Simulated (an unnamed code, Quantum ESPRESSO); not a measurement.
# 2H-CrTe2, 1 layer: biaxial strain by an ASE script, part 2 of 2

Wanted: deformation of the bands of 2H-CrTe2, 1 layer, driven from Python.

Quantum ESPRESSO 7.5; plane-wave DFT, PBE, GBRV ultrasoft pseudopotentials; geometry by the unnamed code with PAW datasets.

So far: The structure; Geometry from the unnamed code.

## Step 3: The script

Under ESM bc1 levels count from the vacuum, or from the mean of the two vacuum levels where the sheet has a dipole, so band edges at unlike strains can be compared.

Level of this step: plane-wave DFT, PBE, GBRV ultrasoft pseudopotentials (Quantum ESPRESSO 7.5).

Input file run.py:

```python
import json
import numpy as np
from ase import Atoms
from ase.calculators.espresso import Espresso, EspressoProfile

profile = EspressoProfile(command='mpirun -n 4 pw.x -nk 4', pseudo_dir='../pseudo')
pseudopotentials = {'Cr': 'cr_pbe_v1.5.uspp.F.UPF', 'Te': 'te_pbe_v1.uspp.F.UPF'}
system = {'ecutwfc': 40, 'ecutrho': 200, 'occupations': 'smearing', 'smearing': 'fd', 'degauss': 0.002}


def calculator(name, kpts, **extra):
    data = dict(control=dict(tprnfor=True, verbosity='high', disk_io='none'),
                system=system | extra,
                electrons=dict(conv_thr=1e-09, mixing_beta=0.4, mixing_mode='plain',
                               electron_maxstep=100))
    return Espresso(profile=profile, directory=name, pseudopotentials=pseudopotentials, kpts=kpts, input_data=data)


def centre(atoms):
    z = atoms.positions[:, 2]
    atoms.positions[:, 2] -= (z.max() + z.min()) / 2  # ESM wants the slab about z = 0
    return atoms

sheet = Atoms(
    ['Te', 'Cr', 'Te'],
    scaled_positions=[
        [0.3333333333, 0.6666666667, 0.4059524635],
        [0.0000000000, 0.0000000000, 0.4999999711],
        [0.3333333333, 0.6666666667, 0.5940475654]],
    cell=[
        [3.482006855469, 0.000000000000, 0.000000000000],
        [-1.741003427735, 3.015506392988, 0.000000000000],
        [0.000000000000, 0.000000000000, 18.155376998100]],
    pbc=True)

rows = []
for strain in [-0.03, -0.015, 0.0, 0.015, 0.03]:
    atoms = sheet.copy()
    atoms.set_cell(sheet.cell.array * [[1 + strain], [1 + strain], [1]], scale_atoms=True)
    atoms = centre(atoms)
    atoms.calc = calculator(f's{strain:+.3f}', (12, 12, 1), assume_isolated='esm', esm_bc='bc1', nbnd=17)
    energy = atoms.get_potential_energy()
    levels = np.array([atoms.calc.get_eigenvalues(kpt=i) for i in range(len(atoms.calc.get_ibz_k_points()))])
    top, bottom = levels[:, 12].max(), levels[:, 13].min()
    direct = (levels[:, 13] - levels[:, 12]).min()
    rows.append([strain, energy, top, bottom, direct])
    print(f'strain {strain:+.3f}: E = {energy:.5f} eV, valence top {top:.3f}, conduction bottom {bottom:.3f}, '
          f'gap {bottom - top:.3f}, least direct gap {direct:.3f} eV')

x, energy, top, bottom, direct = np.array(rows).T
area = np.linalg.norm(np.cross(*sheet.cell[:2]))
stiffness = np.polyfit(x, energy, 2)[0] / area * 16.0218  # C11 + C12, heights clamped
print(f'valence and conduction edges move by {np.polyfit(x, top, 1)[0]:.2f} and {np.polyfit(x, bottom, 1)[0]:.2f} eV per unit biaxial strain')
print(f'C11 + C12 with clamped heights: {stiffness:.1f} N/m')
json.dump(dict(rows=rows, stiffness=stiffness), open('result.json', 'w'))
```

On the command line:

```sh
> OMP_NUM_THREADS=1 python run.py
```

Log:

```text
strain -0.030: E = -3108.83922 eV, valence top -4.698, conduction bottom -4.082, gap 0.616, least direct gap 0.616 eV
strain -0.015: E = -3108.91229 eV, valence top -4.747, conduction bottom -4.185, gap 0.562, least direct gap 0.562 eV
strain +0.000: E = -3108.94302 eV, valence top -4.798, conduction bottom -4.282, gap 0.516, least direct gap 0.516 eV
strain +0.015: E = -3108.93628 eV, valence top -4.849, conduction bottom -4.373, gap 0.476, least direct gap 0.476 eV
strain +0.030: E = -3108.89648 eV, valence top -4.899, conduction bottom -4.456, gap 0.443, least direct gap 0.443 eV
valence and conduction edges move by -3.37 and -6.24 eV per unit biaxial strain
C11 + C12 with clamped heights: 127.5 N/m
```

The input that ASE wrote for the first run, and its log:

```
&CONTROL
   verbosity        = 'high'
   tprnfor          = .true.
   disk_io          = 'none'
   pseudo_dir       = '../pseudo'
/
&SYSTEM
   nbnd             = 17
   ecutwfc          = 40
   ecutrho          = 200
   occupations      = 'smearing'
   degauss          = 0.002
   smearing         = 'fd'
   assume_isolated  = 'esm'
   esm_bc           = 'bc1'
   ntyp             = 2
   nat              = 3
   ibrav            = 0
/
&ELECTRONS
   electron_maxstep = 100
   conv_thr         = 1e-09
   mixing_mode      = 'plain'
   mixing_beta      = 0.4
/
&IONS
/
&CELL
/
&FCP
/
&RISM
/
ATOMIC_SPECIES
Te 127.6 te_pbe_v1.uspp.F.UPF
Cr 51.9961 cr_pbe_v1.5.uspp.F.UPF

K_POINTS automatic
12 12 1  0 0 0

CELL_PARAMETERS angstrom
3.37754664980493 0.00000000000000 0.00000000000000
-1.68877332490295 2.92504120119836 0.00000000000000
0.00000000000000 0.00000000000000 18.15537699810000

ATOMIC_POSITIONS angstrom
Te -0.0000000002 1.9500274676 -1.7074687432  
Cr 0.0000000000 0.0000000000 -0.0000007870  
Te -0.0000000002 1.9500274676 1.7074687432
```

```text
Program PWSCF v.7.5 starts
[citation notice left out]

     Parallel version (MPI & OpenMP), running on       4 processor cores
     Number of MPI processes:                 4
     Threads/MPI process:                     1

     MPI processes distributed on     1 nodes
[... 1 line left out ...]

Warning: card &CELL ignored
Warning: card &FCP ignored
Warning: card &RISM ignored

     Current dimensions of program PWSCF are:
     Max number of different atomic species (ntypx) = 10
     Max number of k-points (npk) =  40000
     Max angular momentum in pseudopotentials (lmaxx) =  4
     Message from routine setup:
     using ibrav=0 with symmetry is DISCOURAGED, use correct ibrav instead

     K-points division:     npool     =       4
     Subspace diagonalization in iterative solution of the eigenvalue problem:
     a serial algorithm will be used

     G-vector sticks info
     --------------------
     sticks:   dense  smooth     PW     G-vecs:    dense   smooth      PW
     Sum         559     439    139                57857    41257    6947

     Using Slab Decomposition

     bravais-lattice index     =            0
     lattice parameter (alat)  =       6.3826  a.u.
     unit-cell volume          =    1210.4176 (a.u.)^3
     number of atoms/cell      =            3
     number of atomic types    =            2
     number of electrons       =        26.00
     number of Kohn-Sham states=           17
     kinetic-energy cutoff     =      40.0000  Ry
     charge density cutoff     =     200.0000  Ry
     scf convergence threshold =      1.0E-09
     mixing beta               =       0.4000
     number of iterations used =            8  plain     mixing
     Exchange-correlation=  SLA  PW   PBX  PBC
                           (   1   4   3   4   0   0   0)

     Effective Screening Medium Method
     =================================
     Boundary Conditions: Vacuum-Slab-Vacuum
     total charge in unit cell        =   0.0000
     grid points for fit at edges     =        4

[... 10 lines left out ...]
     PseudoPot. # 1 for Te read from file:
     ../pseudo/te_pbe_v1.uspp.F.UPF
     Pseudo is Ultrasoft + core correction, Zval =  6.0
     Generated by new atomic code, or converted to UPF format
     Using radial grid of  891 points,  5 beta functions with:
                l(1) =   0
                l(2) =   0
                l(3) =   1
                l(4) =   1
                l(5) =   2
     Q(r) pseudized with  6 coefficients,  rinner =    1.800   1.800   1.800
                                                       1.800   1.800

     PseudoPot. # 2 for Cr read from file:
     ../pseudo/cr_pbe_v1.5.uspp.F.UPF
     Pseudo is Ultrasoft + core correction, Zval = 14.0
     Generated by new atomic code, or converted to UPF format
     Using radial grid of  857 points,  6 beta functions with:
                l(1) =   0
                l(2) =   0
[... 789 lines left out ...]

          k = 0.0000 0.0000 0.0000 (  5169 PWs)   bands (ev):

   -76.0723 -47.5069 -47.4075 -47.4075 -18.1643 -17.1371 -10.1307  -6.8193
    -5.9229  -5.9229  -5.3446  -5.3446  -5.1532  -1.2324  -1.2324  -1.2114
    -1.2114

     occupation numbers
     1.0000   1.0000   1.0000   1.0000   1.0000   1.0000   1.0000   1.0000
     1.0000   1.0000   1.0000   1.0000   1.0000   0.0000   0.0000   0.0000
     0.0000

[... 144 lines left out ...]

     the Fermi energy is    -4.3896 ev

!    total energy              =    -228.49548841 Ry
     estimated scf accuracy    <          3.3E-10 Ry
     smearing contrib. (-TS)   =      -0.00000002 Ry
     internal energy E=F+TS    =    -228.49548839 Ry

     The total energy is F=E-TS. E is the sum of the following terms:
     one-electron contribution =     565.56771027 Ry
     hartree contribution      =    -286.07596198 Ry
     xc contribution           =     -51.51264286 Ry
     ewald contribution        =    -456.47459382 Ry

     convergence has been achieved in  42 iterations

     negative rho (up, down):  2.706E-03 0.000E+00

     Forces acting on atoms (cartesian axes, Ry/au):

     atom    1 type  1   force =    -0.00000000    0.00000000   -0.02237764
     atom    2 type  2   force =     0.00000000    0.00000000    0.00000000
     atom    3 type  1   force =     0.00000000    0.00000000    0.02237764
     The non-local contrib.  to forces
     atom    1 type  1   force =    -0.00000000   -0.00000000   -0.06145236
     atom    2 type  2   force =     0.00000000    0.00000000    0.00000000
     atom    3 type  1   force =     0.00000000    0.00000000    0.06145236
     The ionic contribution  to forces
     atom    1 type  1   force =     0.00000000   -0.00000000  -40.74745611
     atom    2 type  2   force =    -0.00000000    0.00000000   -0.00000638
     atom    3 type  1   force =     0.00000000   -0.00000000   40.74746249
     The local contribution  to forces
     atom    1 type  1   force =     0.00000000   -0.00000000   40.80724475
     atom    2 type  2   force =    -0.00000000   -0.00000000    0.00028794
     atom    3 type  1   force =     0.00000000   -0.00000000  -40.80724735
     The core correction contribution to forces
     atom    1 type  1   force =    -0.00000000    0.00000000   -0.02068359
     atom    2 type  2   force =     0.00000000   -0.00000000   -0.00000204
     atom    3 type  1   force =    -0.00000000    0.00000000    0.02068359
     The Hubbard contrib.    to forces
     atom    1 type  1   force =     0.00000000    0.00000000    0.00000000
     atom    2 type  2   force =     0.00000000    0.00000000    0.00000000
     atom    3 type  1   force =     0.00000000    0.00000000    0.00000000
     The SCF correction term to forces
     atom    1 type  1   force =    -0.00000000   -0.00000000   -0.00002844
     atom    2 type  2   force =    -0.00000000    0.00000000    0.00000000
     atom    3 type  1   force =     0.00000000    0.00000000    0.00002844

     Total force =     0.031647     Total SCF correction =     0.000040
     Message from routine punch:
     Nothing written, as per user request (disk_io='none')

[... 1 line left out ...]

[... 1 line left out ...]

[... 1 line left out ...]

[... 3 lines left out ...]

[... 1 line left out ...]

[... 2 lines left out ...]

[... 1 line left out ...]

[... 1 line left out ...]

=------------------------------------------------------------------------------=
   JOB DONE.
=------------------------------------------------------------------------------=
```

Numbers from this step:

* biaxial stiffness: 127.5 N/m

Band edge from the vacuum level against biaxial strain:

```csv
biaxial strain (%),valence top (eV),conduction bottom (eV)
-3.00,-4.70,-4.08
-1.50,-4.75,-4.19
0.00,-4.80,-4.28
1.50,-4.85,-4.37
3.00,-4.90,-4.46
```

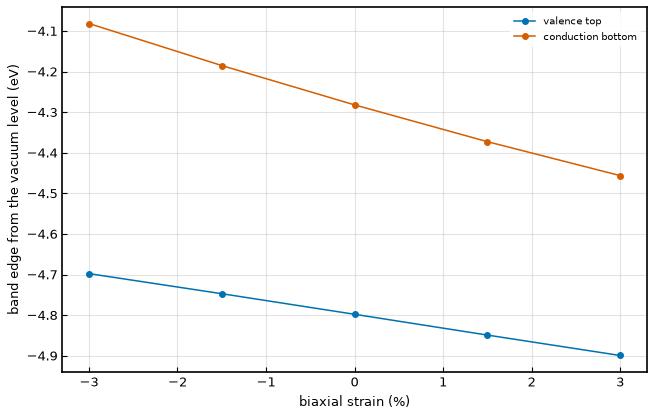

Band edge from the vacuum level against biaxial strain.

The gap by biaxial strain:

```csv
biaxial strain (%),on the mesh (eV),least direct (eV)
-3.00,0.616,0.616
-1.50,0.562,0.562
0.00,0.516,0.516
1.50,0.476,0.476
3.00,0.443,0.443
```

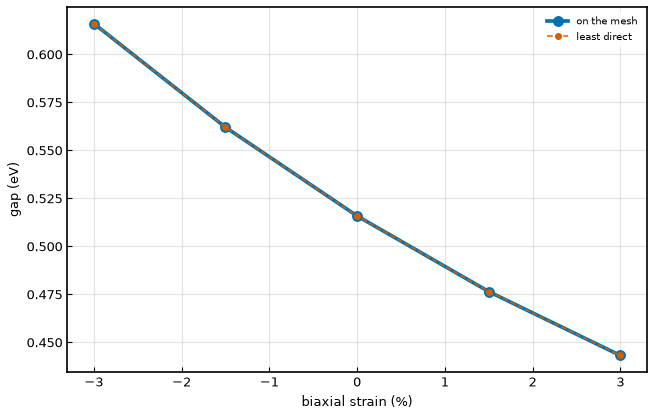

Gap against biaxial strain.

The energy over the lowest by biaxial strain:

```csv
biaxial strain (%),energy over the lowest (meV)
-3.00,104
-1.50,30.7
0.00,0
1.50,6.74
3.00,46.5
```

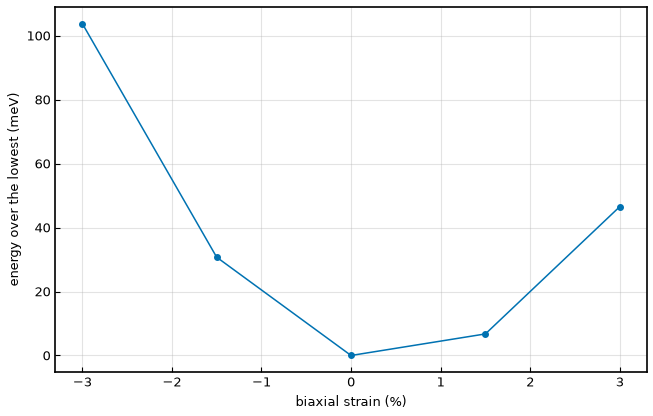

Energy over the lowest against biaxial strain.

## Step 4: The script: PBE, SG15 norm-conserving

Level of this step: plane-wave DFT, PBE, SG15 norm-conserving pseudopotentials (Quantum ESPRESSO 7.5).

run.py is the input of step 3 with these lines changed:

```diff
@@ -6,4 +6,4 @@
 profile = EspressoProfile(command='mpirun -n 4 pw.x -nk 4', pseudo_dir='../pseudo')
-pseudopotentials = {'Cr': 'cr_pbe_v1.5.uspp.F.UPF', 'Te': 'te_pbe_v1.uspp.F.UPF'}
-system = {'ecutwfc': 40, 'ecutrho': 200, 'occupations': 'smearing', 'smearing': 'fd', 'degauss': 0.002}
+pseudopotentials = {'Cr': 'Cr_ONCV_PBE-1.2.upf', 'Te': 'Te_ONCV_PBE-1.2.upf'}
+system = {'ecutwfc': 60, 'ecutrho': 240, 'occupations': 'smearing', 'smearing': 'fd', 'degauss': 0.002}
 
@@ -40,7 +40,7 @@
     atoms = centre(atoms)
-    atoms.calc = calculator(f's{strain:+.3f}', (12, 12, 1), assume_isolated='esm', esm_bc='bc1', nbnd=17)
+    atoms.calc = calculator(f's{strain:+.3f}', (12, 12, 1), assume_isolated='esm', esm_bc='bc1', nbnd=27)
     energy = atoms.get_potential_energy()
     levels = np.array([atoms.calc.get_eigenvalues(kpt=i) for i in range(len(atoms.calc.get_ibz_k_points()))])
-    top, bottom = levels[:, 12].max(), levels[:, 13].min()
-    direct = (levels[:, 13] - levels[:, 12]).min()
+    top, bottom = levels[:, 22].max(), levels[:, 23].min()
+    direct = (levels[:, 23] - levels[:, 22]).min()
     rows.append([strain, energy, top, bottom, direct])
```

On the command line:

```sh
> OMP_NUM_THREADS=1 python run.py
```

Log:

```text
strain -0.030: E = -7035.85195 eV, valence top -4.761, conduction bottom -4.115, gap 0.646, least direct gap 0.646 eV
strain -0.015: E = -7035.91691 eV, valence top -4.809, conduction bottom -4.217, gap 0.592, least direct gap 0.592 eV
strain +0.000: E = -7035.94079 eV, valence top -4.858, conduction bottom -4.313, gap 0.545, least direct gap 0.545 eV
strain +0.015: E = -7035.92843 eV, valence top -4.907, conduction bottom -4.402, gap 0.505, least direct gap 0.505 eV
strain +0.030: E = -7035.88394 eV, valence top -4.955, conduction bottom -4.485, gap 0.471, least direct gap 0.471 eV
valence and conduction edges move by -3.25 and -6.17 eV per unit biaxial strain
C11 + C12 with clamped heights: 123.6 N/m
```

Read from the output:

| Quantity | Value |
| --- | --- |
| biaxial stiffness | 123.6 N/m |

The band edge from the vacuum level by biaxial strain:

```csv
biaxial strain (%),valence top (eV),conduction bottom (eV)
-3.00,-4.76,-4.11
-1.50,-4.81,-4.22
0.00,-4.86,-4.31
1.50,-4.91,-4.40
3.00,-4.96,-4.48
```

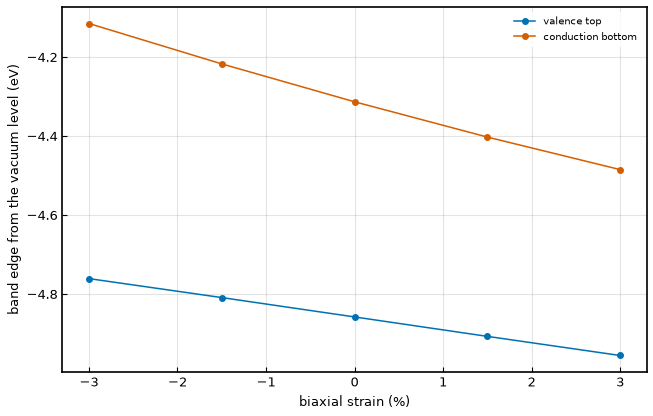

Band edge from the vacuum level, plotted against biaxial strain.

The gap by biaxial strain:

```csv
biaxial strain (%),on the mesh (eV),least direct (eV)
-3.00,0.646,0.646
-1.50,0.592,0.592
0.00,0.545,0.545
1.50,0.505,0.505
3.00,0.471,0.471
```

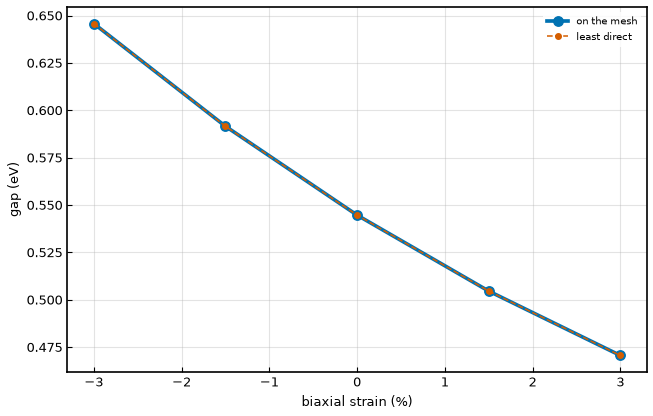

Gap against biaxial strain.

Table of energy over the lowest by biaxial strain:

```csv
biaxial strain (%),energy over the lowest (meV)
-3.00,88.8
-1.50,23.9
0.00,0
1.50,12.4
3.00,56.8
```

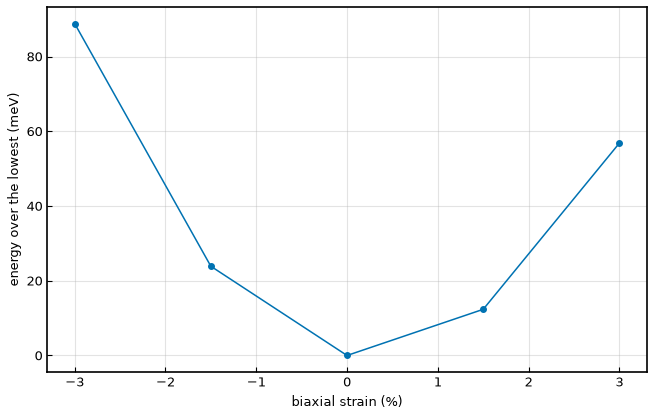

Energy over the lowest against biaxial strain.

## Step 5: The arithmetic

Under equal strain ε in the plane, E = A (C11 + C12) ε². From the points at ±1.5 %: d²E/dε² = (30.74 + 6.74 − 2 × 0.00) meV / 0.015² = 167 eV, and 167/(2 × 10.500 Å²) × 16.02 = 127 N/m.

## Step 6: Results

```yaml
c11_c12_heights_clamped_pbe_gbrv_ultrasoft: 128 N/m
gap_on_the_mesh_at_zero_strain_pbe_gbrv_ultrasoft: 0.52 eV
valence_top_below_the_vacuum_at_zero_strain_pbe_gbrv_ultrasoft: 4.80 eV
shift_of_the_valence_top_per_unit_biaxial_strain_pbe_gbrv_ultrasoft: -3.4 eV
shift_of_the_conduction_bottom_per_unit_biaxial_strain_pbe_gbrv_ultrasoft: -6.2 eV
c11_c12_heights_clamped_pbe_sg15_norm_conserving: 124 N/m
gap_on_the_mesh_at_zero_strain_pbe_sg15_norm_conserving: 0.54 eV
valence_top_below_the_vacuum_at_zero_strain_pbe_sg15_norm_conserving: 4.86 eV
shift_of_the_valence_top_per_unit_biaxial_strain_pbe_sg15_norm_conserving: -3.2 eV
shift_of_the_conduction_bottom_per_unit_biaxial_strain_pbe_sg15_norm_conserving: -6.2 eV
```

The sheet's biaxial stiffness comes to 128 N/m and its gap at zero strain to 0.52 eV (PBE, GBRV ultrasoft). From −3 % to +3 % the gap on the mesh goes from 0.62 to 0.44 eV; it is direct at every strain. Heights are clamped under strain, which makes a sheet with several atomic planes too stiff. Zero strain is the PBE cell; under PBE the energy is lowest near +0.6 %, so its stiffness is taken away from its own minimum. Semilocal gaps are too small. Spin-orbit coupling is left out; depending on the atoms that carry the levels of interest, it can split and shift them by tens to hundreds of meV.

[Logs are printed without paths, hosts, clocks, repeated set-up lines and the standing remarks that a program may print on its own settings, such as how far it seeks lower states.]

[Hosts, paths, dates, database ids (printed as entryN), source tags and the programs' standing remarks are cut or masked in the printed files.]

[Maps of the electrostatic potential energy from the unnamed code leave out the sawtooth potential of an applied field or a dipole correction, so their vacuum need not be flat; planar profiles and work functions include it.]
